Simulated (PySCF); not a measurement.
**NMR shielding calculation, with input and output: C₂H₇BO₃Si**

C₂H₇BO₃Si, computed with GIAO PBE0/pcSseg-1 NMR shielding, non-relativistic, gas phase (PySCF 2.14.0).

The geometry comes from this level: GFN2-xTB. Figures and captions count atoms from 1; the log counts them from 0 in places.

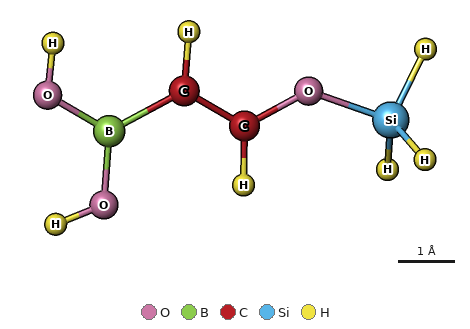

**Figure 1.** The input geometry (ball-and-stick view, seen at a tilt).

**The input**
```
{"job": {"kind": "nmr", "xc": "PBE0", "basis": "pcSseg-1", "pop": true}, "charge": 0, "multiplicity": 1}
O     -3.392994     0.410420     0.012672
B     -2.181655    -0.216854    -0.049969
O     -2.172819    -1.569768    -0.048515
C     -0.828898     0.559585    -0.125605
C      0.353858    -0.049604    -0.178888
O      1.514629     0.618043    -0.264843
Si     3.073216     0.152026    -0.228224
H     -3.368725     1.365409     0.010900
H     -3.051010    -1.950935    -0.002797
H     -0.825146     1.643391    -0.142758
H      0.417948    -1.130814    -0.162195
H      3.432500    -0.321706     1.110158
H      3.324697    -0.921081    -1.192358
H      3.703722     1.411415    -0.588966
```

The first line tells a small driver script what to run in PySCF; the rest is the geometry in Å.

Machine: 1 CPU thread, shared host.

Command:
```bash
OMP_NUM_THREADS=1 python <driver script> task.json out
```

**Output**
```
coarse grid: 12480 points
cycle   1  E = -619.7650099674  dE =  1.012e+00  |g| = 1.025e+00  |ddm| = 3.312e+00
cycle   2  E = -619.5972904192  dE =  1.677e-01  |g| = 1.420e+00  |ddm| = 1.660e+00
cycle   3  E = -619.9511512216  dE = -3.539e-01  |g| = 1.057e-01  |ddm| = 1.054e+00
cycle   4  E = -619.9528669761  dE = -1.716e-03  |g| = 5.384e-02  |ddm| = 1.098e-01
cycle   5  E = -619.9534408813  dE = -5.739e-04  |g| = 1.771e-02  |ddm| = 5.082e-02
cycle   6  E = -619.9535099003  dE = -6.902e-05  |g| = 3.894e-03  |ddm| = 1.686e-02
cycle   7  E = -619.9535133748  dE = -3.474e-06  |g| = 9.170e-04  |ddm| = 3.269e-03
final grid: 116784 points
cycle   8  E = -620.0219702002  dE = -2.843e-05  |g| = 1.024e-02  |ddm| = 2.019e-02
cycle   9  E = -620.0219468489  dE =  2.335e-05  |g| = 1.538e-02  |ddm| = 1.543e-02
cycle  10  E = -620.0219887859  dE = -4.194e-05  |g| = 1.215e-03  |ddm| = 9.831e-03
cycle  11  E = -620.0219891101  dE = -3.242e-07  |g| = 3.202e-04  |ddm| = 1.230e-03
cycle  12  E = -620.0219891310  dE = -2.086e-08  |g| = 9.982e-05  |ddm| = 2.950e-04
cycle  13  E = -620.0219891332  dE = -2.236e-09  |g| = 2.621e-05  |ddm| = 9.302e-05
cycle  14  E = -620.0219891333  dE = -1.402e-10  |g| = 8.034e-06  |ddm| = 2.336e-05
```

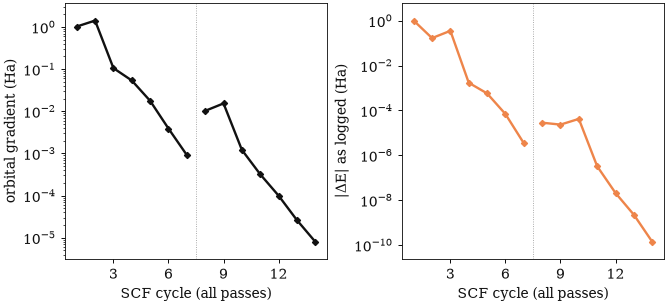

**Figure 2.** Convergence of the self-consistent field: orbital gradient and size of the energy change against the SCF cycle. The dotted line marks the change from a coarse to the final integration grid. The first 7 cycles use a coarse grid, the final grid takes over at cycle 8, and the field converges after 14 cycles in all.

```
converged SCF energy = -620.0219891333

GIAO shielding tensors (ppm)
atom      isotropic    diamagn.    paramagn.     s11        s22        s33       span
  0 O      214.981     384.958    -169.976    114.698    262.568    267.678    152.979
  1 B       74.151     194.036    -119.885     61.171     66.899     94.383     33.212
  2 O      234.980     387.624    -152.644    143.246    276.006    285.688    142.441
  3 C       81.219     260.099    -178.880    -10.797     97.648    156.805    167.602
  4 C       21.533     254.920    -233.387    -93.903     55.022    103.479    197.382
  5 O      222.263     397.734    -175.472    107.674    226.819    332.295    224.620
  6 Si     386.955     879.812    -492.857    344.354    354.677    461.833    117.479
  7 H       27.871      31.925      -4.054     21.853     24.878     36.881     15.028
  8 H       28.006      28.796      -0.790     22.032     23.788     38.198     16.165
  9 H       26.936      34.217      -7.281     24.980     25.136     30.690      5.710
 10 H       24.510      33.417      -8.906     20.772     23.125     29.633      8.861
 11 H       26.717      29.070      -2.353     23.661     25.092     31.400      7.739
 12 H       26.665      28.963      -2.298     23.727     25.208     31.058      7.331
 13 H       26.790      28.908      -2.117     23.154     25.665     31.551      8.397
```

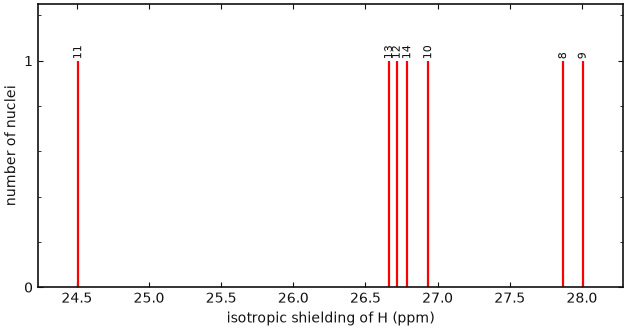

**Figure 3.** Isotropic shieldings of the hydrogen nuclei in this fixed geometry, labelled by atom number; shielding grows to the right, so chemical shift grows to the left. The least shielded is H11 (24.5 ppm), the most shielded H9 (28.0 ppm).

**Results in brief**

- outcome: converged
- total energy: −620.021989 hartree
- HOMO: −6.94 eV
- LUMO: −0.23 eV
- dipole moment: 0.63 D
- isotropic shielding, O: 215.0 to 235.0 ppm
- isotropic shielding, B: 74.2 ppm
- isotropic shielding, C: 21.5 to 81.2 ppm
- isotropic shielding, Si: 387.0 ppm
- isotropic shielding, H: 24.5 to 28.0 ppm
- wall time: 17 s
- peak memory: 0.84 GiB

**Remarks**

Settings chosen away from the usual ones: PBE0/pcSseg-1.

Hardware used: one thread of Arm Neoverse V1. The machine was shared with other jobs.
